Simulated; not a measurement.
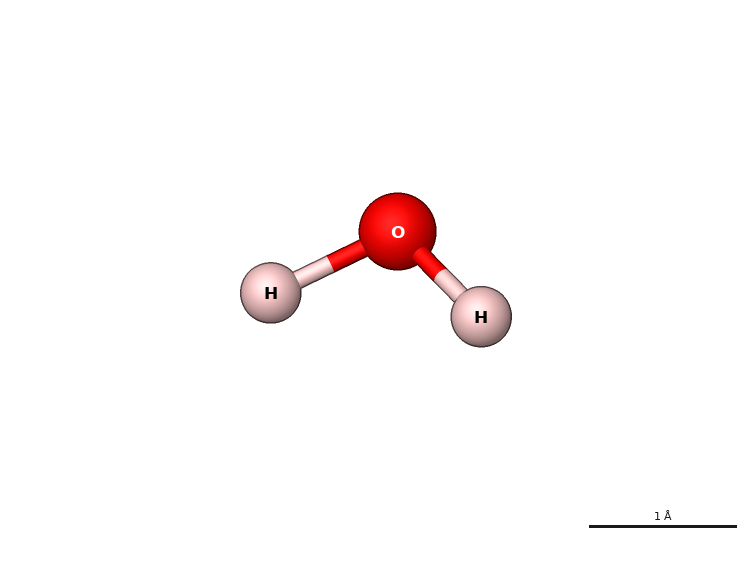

Rendered structure (ball-and-stick style). Every bond is drawn as one stick, whatever its order.

The geometry was computed by an optimisation with PBE0-D4/def2-TZVP.

Q: Which formula does it have?

A: H2O, 3 atoms: 2 hydrogen and 1 oxygen.

Q: Count the bonded pairs by element.

A: 2 O–H. Sticks follow a distance rule.

Q: Which point group does it belong to?

A: C2v.

The PBE0-D4/def2-TZVP relaxation behind this (3 atoms in its input) took 1.7 s of wall time on 8 threads of Intel Xeon at 2.5 GHz. The host was shared, so the time is rough. The program was a development build.
